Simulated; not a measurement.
# Sc/GaN/Zr: the effect of an inserted layer, part 2 of 6

Aim: how does a layer inserted at one face change the conductance of Sc/GaN/Zr? The lower electrode is Sc hcp(0001), the upper one Zr hcp(0001); the barrier is GaN zinc blende(111) (whole bilayers). In the first transport cell, after relaxation, the nearest pair of electrode and barrier is Sc–N at 2.04 Å, along the normal, at the lower face and Zr–Ga at 3.14 Å, at a slant, at the upper one. Added layers are forced onto the same net, whatever their own spacing. All share a net of side 3.32 Å, which strains the lower electrode by +0.0 %, the upper one by +2.8 % and the barrier by +3.2 %, against typed lattice constants near PBE's. The first steps treat the bulk electrodes alone.

PBE DFT, plane waves, PAW files (the session's first sound run).

So far. Step 3 (The strained electrode, electrode Zr hcp(0001)): Little changed from the start: no atom moved by 0.005 Å and no cell edge by 0.1 %.

### Step 4. Relaxation, 14 atoms

System of this step: Sc/GaN/Zr. The cell holds 14 atoms: 4 Sc, 3 N, 3 Ga and 4 Zr. Cell: a = 3.320 Å, b = 3.320 Å, c = 41.916 Å, α = 90.0°, β = 90.0°, γ = 120.0°. Vacuum lies along c.

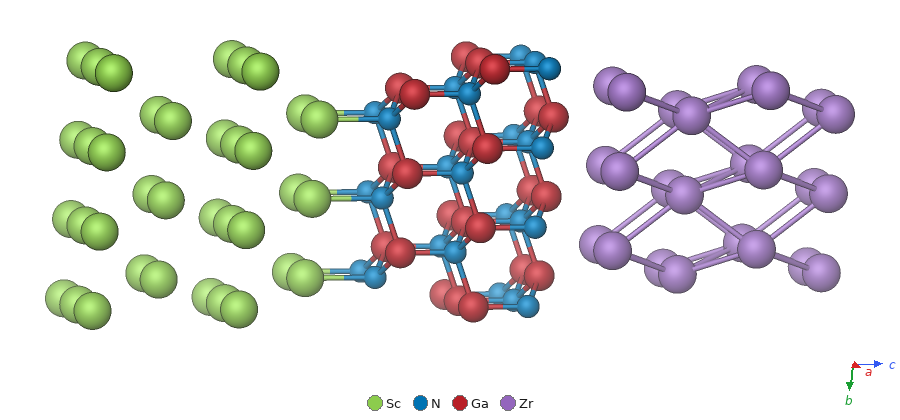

The cell of this step (scandium green, nitrogen blue, gallium red, zirconium purple). 2×3×1 cells are drawn. Some periodic images of atoms are drawn too.

The starting distances are typed guesses, too rough for a quantity that is exponential in distance. A short slab in vacuum serves: only the barrier and the layers next to it are taken over, and later cells can add or drop layers in the barrier's middle. The dipole correction removes the field that unlike faces would set up across the vacuum.

File input.yaml:

```yaml
crystal:
  lattice:
    - [3.32, 0.0, 0.0]
    - [-1.66, 2.8752043406, 0.0]
    - [0.0, 0.0, 41.9160643887]
  atoms:
    - { symbol: Sc, position: [0.0, 0.0, 0.1908576131] }
    - { symbol: Sc, position: [0.33333333, 0.66666667, 0.2524091933] }
    - { symbol: Sc, position: [0.0, 0.0, 0.3139607736] }
    - { symbol: Sc, position: [0.33333333, 0.66666667, 0.3755123538] }
    - { symbol: "N", position: [0.33333333, 0.66666667, 0.4342010698] }
    - { symbol: Ga, position: [0.66666667, 0.33333333, 0.4495189814] }
    - { symbol: "N", position: [0.66666667, 0.33333333, 0.4954727163] }
    - { symbol: Ga, position: [0.0, 0.0, 0.5107906279] }
    - { symbol: "N", position: [0.0, 0.0, 0.5567443627] }
    - { symbol: Ga, position: [0.33333333, 0.66666667, 0.5720622743] }
    - { symbol: Zr, position: [0.66666667, 0.33333333, 0.6277383931] }
    - { symbol: Zr, position: [0.33333333, 0.66666667, 0.688206391] }
    - { symbol: Zr, position: [0.66666667, 0.33333333, 0.7486743889] }
    - { symbol: Zr, position: [0.33333333, 0.66666667, 0.8091423869] }
kpoints:
  mp_grid: { grid: [8, 8, 1] }
scf:
  occupations: { method: fermi_dirac, width: 0.1 }
  max_iter: 150
hamiltonian:
  xc: pbe
efield:
  axis: 3
  dipole_correction: true
relax:
  f_tol: 0.04
  max_steps: 60
output:
  forces: true
```

Run with:

```sh
> dft run input.yaml --threads 4 --pin off --max-ram 12288MiB --backend cpu --events-out ev --progress --plain --runs-dir out
```

Numbers of over 12 decimals in the logs are rounded to 6 here.

The log of the run:

```text
[...]
Crystal: 14 atoms, lattice volume = 400.117 Å³
Basis set: ecut = 420 eV, 7953 PW (Γ), exchange–correlation on 48×48×576 points (8 copies of the dense FFT grid, shifted against one another)
Bands: 88, of which v1, the nominal top of the filled ones, is band 73 counted from 1 (72 counted from 0)
Symmetry: 6 space group operations
[...]
k-points: 10 of 64 (time reversal used)
[...]
SCF iter   1: F=—  HF=-37779.789803 eV  |F-HF|=—  |Δ(HF+E_count)|=         —  Δρ=8.93e-3  dr2=5.53e1  ethr=1.77e-3  p=-0.038 e·Å  D=-1.73e-2 V/Å  ΔV_dip=0.72 eV  dr2_dipole=7.74e1  V_vac-E_F(+/−)=4.08/3.35 eV  ⟨swp⟩=9.1  Hψ=4087  notcnv=0
efield: sawtooth ramp at fractional position 0.9500 (placed from the atoms, in the widest stretch of the axis that holds none; the zero of the levels goes with the place), width 0.1000; the density the first Hamiltonian is built on has a dipole p = -0.038 e·Å; the dipole correction subtracts the counter field D = -1.73e-2 V/Å, which shifts the + side's vacuum level by +0.72 eV against the − side's; the planar-averaged density in the ramp window peaks in size at 1.0e-4 e/Å³
[...]
SCF iter   2: F=—  HF=-37779.641550 eV  |F-HF|=—  |Δ(HF+E_count)|=   1.48e-1  Δρ=1.68e-3  dr2=1.26e-1  ethr=1.77e-3  p=-0.027 e·Å  D=-1.24e-2 V/Å  ΔV_dip=0.52 eV  dr2_dipole=1.20e-1  V_vac-E_F(+/−)=4.07/3.55 eV  ⟨swp⟩=2.1  Hψ=1031  notcnv=0
[...]
SCF iter   6: F=-37779.641712 eV  HF=-37779.641721 eV  |F-HF|=8.96e-6  |Δ(HF+E_count)|=   3.07e-5  Δρ=3.36e-5  dr2=1.41e-5  ethr=2.74e-8  p=-0.027 e·Å  D=-1.20e-2 V/Å  ΔV_dip=0.50 eV  dr2_dipole=1.52e-6  V_vac-E_F(+/−)=4.11/3.61 eV  ⟨swp⟩=3.9  Hψ=3340  notcnv=0
WARN: efield: at this solve's end the planar-averaged density reaches 4.16e-5 e/Å³ inside the ramp window [0.9261, 0.0739] (bound 1e-5 e/Å³); the window's nearer edge stands 4.90 Å from this solve's nearest atom along the axis. Its work functions, free energy, forces, stress, dipole, levels and responses can be off, and this figure does not tell by how much. A short vacuum, a low `basis.ecutwfc` or `basis.ecutrho_ratio` and negative occupations (`scf.occupations.method`) can put density there. See the manual's quickstart, § The vacuum guard
SCF 1 converged in 6 iterations: F = -37779.641712 eV  dr2 = 1.41e-5
[...]
relax step   1: F+E_penalty+E_count = -37779.64171157 eV  Δ(F+E_penalty+E_count) = +0.000e0 eV  max|allowed force component| = 1.914e0 eV/Å  Δτ_max = 0.0000 Å  (6 SCF iters, dr2 threshold 4.00e-5 eV, accepted)
[...]
SCF iter   1: F=—  HF=-37780.487665 eV  |F-HF|=—  |Δ(HF+E_count)|=         —  Δρ=1.17e-2  dr2=1.00e1  ethr=3.10e-3  p=-0.027 e·Å  D=-1.20e-2 V/Å  ΔV_dip=0.50 eV  dr2_dipole=4.93e0  V_vac-E_F(+/−)=4.08/3.57 eV  ⟨swp⟩=5.0  Hψ=2065  notcnv=0
efield: sawtooth ramp at fractional position 0.9500 (handed on by an earlier solve), width 0.1000; the density the first Hamiltonian is built on has a dipole p = -0.027 e·Å; the dipole correction subtracts the counter field D = -1.20e-2 V/Å, which shifts the + side's vacuum level by +0.50 eV against the − side's; the planar-averaged density in the ramp window peaks in size at 4.0e-5 e/Å³
[...]
SCF iter   2: F=—  HF=-37780.358069 eV  |F-HF|=—  |Δ(HF+E_count)|=   1.30e-1  Δρ=5.54e-3  dr2=4.79e-1  ethr=3.10e-3  p=-0.025 e·Å  D=-1.11e-2 V/Å  ΔV_dip=0.47 eV  dr2_dipole=1.42e-2  V_vac-E_F(+/−)=4.04/3.57 eV  ⟨swp⟩=3.8  Hψ=1552  notcnv=0
[...]
SCF iter   7: F=-37780.260888 eV  HF=-37780.260920 eV  |F-HF|=3.12e-5  |Δ(HF+E_count)|=   1.21e-5  Δρ=6.75e-5  dr2=4.63e-5  ethr=6.85e-8  p=-0.026 e·Å  D=-1.17e-2 V/Å  ΔV_dip=0.49 eV  dr2_dipole=2.68e-6  V_vac-E_F(+/−)=4.09/3.60 eV  ⟨swp⟩=3.4  Hψ=3251  notcnv=0
[...]
SCF 2 converged in 7 iterations: F = -37780.260888 eV  dr2 = 4.63e-5
[...]
relax step   2: F+E_penalty+E_count = -37780.26088847 eV  Δ(F+E_penalty+E_count) = -6.192e-1 eV  max|allowed force component| = 8.106e-1 eV/Å  Δτ_max = 0.1949 Å  (7 SCF iters, dr2 threshold 1.00e-4 eV, accepted)
SCF iter   1: F=—  HF=-37780.623925 eV  |F-HF|=—  |Δ(HF+E_count)|=         —  Δρ=1.55e-2  dr2=1.21e1  ethr=3.10e-3  p=-0.026 e·Å  D=-1.17e-2 V/Å  ΔV_dip=0.49 eV  dr2_dipole=1.27e0  V_vac-E_F(+/−)=4.11/3.62 eV  ⟨swp⟩=5.2  Hψ=2290  notcnv=0
[...]
SCF iter   8: F=-37780.341666 eV  HF=-37780.341679 eV  |F-HF|=1.34e-5  |Δ(HF+E_count)|=   2.25e-6  Δρ=3.06e-5  dr2=1.68e-5  ethr=2.81e-8  p=-0.026 e·Å  D=-1.18e-2 V/Å  ΔV_dip=0.49 eV  dr2_dipole=4.07e-6  V_vac-E_F(+/−)=4.07/3.58 eV  ⟨swp⟩=4.4  Hψ=2748  notcnv=0
[...]
SCF 3 converged in 8 iterations: F = -37780.341666 eV  dr2 = 1.68e-5
relax step   3: F+E_penalty+E_count = -37780.34166574 eV  Δ(F+E_penalty+E_count) = -8.078e-2 eV  max|allowed force component| = 1.107e0 eV/Å  Δτ_max = 0.1965 Å  (8 SCF iters, dr2 threshold 4.11e-5 eV, accepted)
[...]
relax step   4: F+E_penalty+E_count = -37780.38811496 eV  Δ(F+E_penalty+E_count) = -4.645e-2 eV  max|allowed force component| = 1.903e-1 eV/Å  Δτ_max = 0.0585 Å  (6 SCF iters, dr2 threshold 1.00e-4 eV, accepted)
[...]
relax step   5: F+E_penalty+E_count = -37780.39133645 eV  Δ(F+E_penalty+E_count) = -3.221e-3 eV  max|allowed force component| = 3.010e-2 eV/Å  Δτ_max = 0.0209 Å  (7 SCF iters, dr2 threshold 2.26e-6 eV, accepted)
[...]
SCF iter   3: F=-37780.391337 eV  HF=-37780.391337 eV  |F-HF|=6.94e-8  |Δ(HF+E_count)|=   2.23e-8  Δρ=2.39e-6  dr2=7.92e-8  ethr=6.85e-11  p=-0.026 e·Å  D=-1.17e-2 V/Å  ΔV_dip=0.49 eV  dr2_dipole=5.90e-10  V_vac-E_F(+/−)=4.08/3.59 eV  ⟨swp⟩=3.7  Hψ=3189  notcnv=0
[...]
SCF 6 converged in 3 iterations: F = -37780.391337 eV  dr2 = 7.92e-8
relax step   6: F+E_penalty+E_count = -37780.39133667 eV  Δ(F+E_penalty+E_count) = -2.165e-7 eV  max|allowed force component| = 3.016e-2 eV/Å  Δτ_max = 0.0000 Å  (3 SCF iters, accepted)
SCF converged after 3 iterations
Free energy (F): -37780.391337 eV
[...]
Internal energy: -37779.935918 eV  (E = F + TS)
E sigma→0 (E₀):  -37780.163627 eV
Entropy (-TS):   -0.455419 eV (-32.530 meV/atom)
Fermi energy:    6.164377 eV
Dipole field:    D = -0.011698 V/Å  (p = -0.025866 e·Å, saw-weighted, corrected)
Work function:   Φ+ = 4.0800 eV   Φ− = 3.5899 eV
Levels:          The Fermi level and band energies are counted from a zero that moves with the ramp; work functions are not
Vacuum region:   at the solve's end the planar-averaged density reaches 3.14e-5 e/Å³ inside the ramp window [0.9261, 0.0739] (bound 1e-5 e/Å³)
[...]
--- Forces (eV/Å), atoms counted from 1 ---
  atom   1  Sc     0.00000000     0.00000000    -0.00130026
  atom   2  Sc     0.00000000    -0.00000000    -0.00283755
  atom   3  Sc     0.00000000     0.00000000     0.00852652
  atom   4  Sc     0.00000000    -0.00000000    -0.02139543
  atom   5  N      0.00000000     0.00000000     0.01780304
  atom   6  Ga     0.00000000    -0.00000000    -0.00334255
  atom   7  N      0.00000000     0.00000000    -0.02345529
  atom   8  Ga     0.00000000    -0.00000000     0.03016428
  atom   9  N      0.00000000    -0.00000000     0.01492881
  atom  10  Ga     0.00000000    -0.00000000    -0.02099594
  atom  11  Zr     0.00000000    -0.00000000     0.00027871
  atom  12  Zr     0.00000000     0.00000000     0.00272819
  atom  13  Zr     0.00000000    -0.00000000    -0.00091014
  atom  14  Zr     0.00000000     0.00000000    -0.00015530
  max |Σ_I F_I| component: 3.71e-5 eV/Å
--- Relaxed structure (6 steps of the walk, 6 accepted, 0 SCFs on fresh bases) ---
  F+E_penalty+E_count = -37780.39133667 eV   max|allowed force component| = 3.016e-2 eV/Å
  atoms:
    - { symbol: Sc, position: [7.113772537509476e-18, -1.8403736777891416e-17, 0.197342] }
    - { symbol: Sc, position: [0.333333, 0.666667, 0.257113] }
    - { symbol: Sc, position: [9.458570690692983e-18, -1.9341656039164814e-17, 0.318707] }
    - { symbol: Sc, position: [0.333333, 0.666667, 0.380645] }
    - { symbol: N, position: [0.333333, 0.666667, 0.429249] }
    - { symbol: Ga, position: [0.666667, 0.333333, 0.444473] }
    - { symbol: N, position: [0.666667, 0.333333, 0.491063] }
    - { symbol: Ga, position: [2.1804154795489877e-17, -2.427988968108357e-17, 0.506384] }
    - { symbol: N, position: [2.0839147492977205e-17, -2.3893886760078504e-17, 0.553053] }
    - { symbol: Ga, position: [0.333333, 0.666667, 0.570444] }
    - { symbol: Zr, position: [0.666667, 0.333333, 0.629638] }
    - { symbol: Zr, position: [0.333333, 0.666667, 0.688189] }
    - { symbol: Zr, position: [0.666667, 0.333333, 0.751115] }
    - { symbol: Zr, position: [0.333333, 0.666667, 0.807876] }
```

Elapsed: 40 s, on 4 threads of Arm Neoverse V2, shared host; peak memory 1.1 GiB; 2.6 min of CPU time.

Relaxation path:

```csv
step,energy less that of the first step (eV),largest force component (eV/Å)
1,0.0000,1.9140
2,-0.6192,0.8106
3,-0.7000,1.1067
4,-0.7464,0.1903
5,-0.7496,0.0301
6,-0.7496,0.0302
```

The run keeps the 6 symmetry operations that it works with, so distortions that break them were not tested.

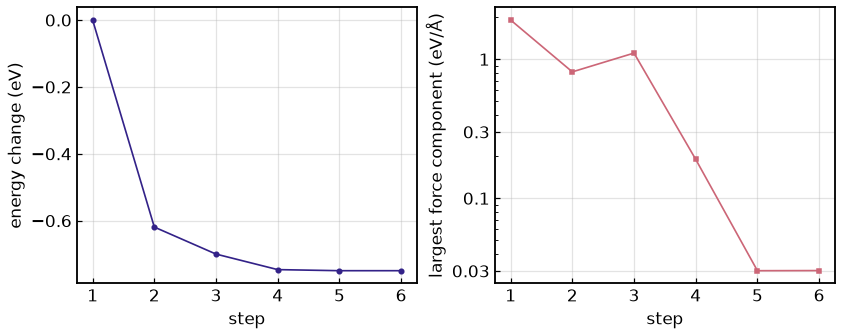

Energy and largest force along the relaxation.

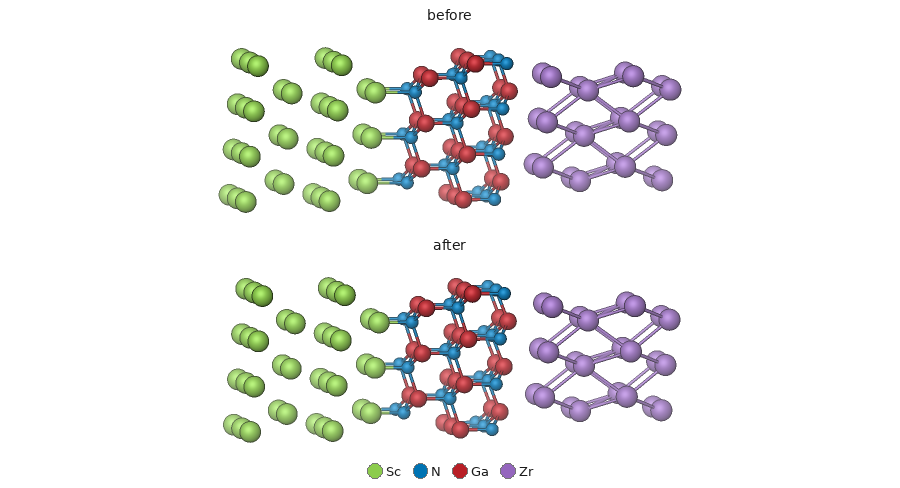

Before and after, at one scale.

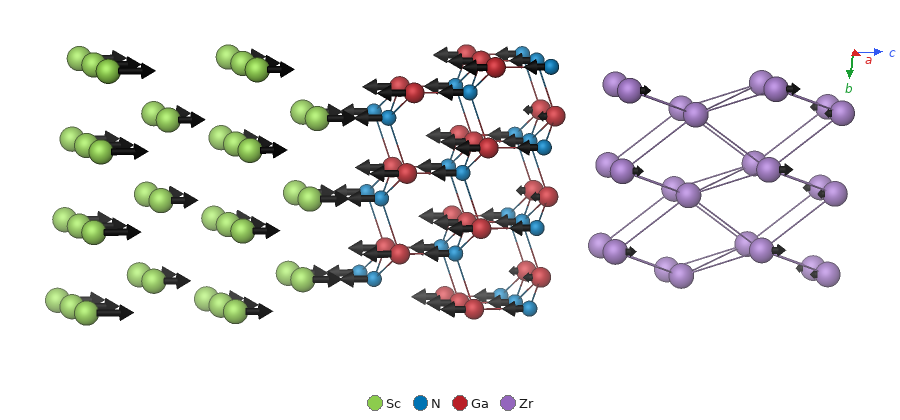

Displacements in the relaxation, exaggerated; the longest in the cell stands for 0.27 Å. 2×3×1 cells are drawn. Some periodic images of atoms are drawn too.

The atoms that moved most (Å):

```csv
atom,dx,dy,dz,length
Sc1,0.000,0.000,0.272,0.272
Sc4,0.000,0.000,0.215,0.215
Ga6,0.000,0.000,-0.212,0.212
N5,0.000,0.000,-0.208,0.208
Sc3,0.000,0.000,0.199,0.199
Sc2,0.000,0.000,0.197,0.197
N7,0.000,0.000,-0.185,0.185
Ga8,0.000,0.000,-0.185,0.185
```

Numbers from this step:

```
free energy  : -37780.3913 eV
Fermi energy : 6.164 eV
```

The largest force component on a free atom ends at 0.030 eV/Å. At one or more of this run's solves the program warned of density in the dipole ramp over its bound, where dipole, forces and levels can be off.

(Continued in part 3 of 6.)

[Logs are printed without paths, hosts, clocks, repeated set-up lines and the standing remarks that a program may print on its own settings, such as how far it seeks lower states.]

[Hosts, paths, dates, database ids (printed as entryN), source tags and the programs' standing remarks are cut or masked in the printed files.]
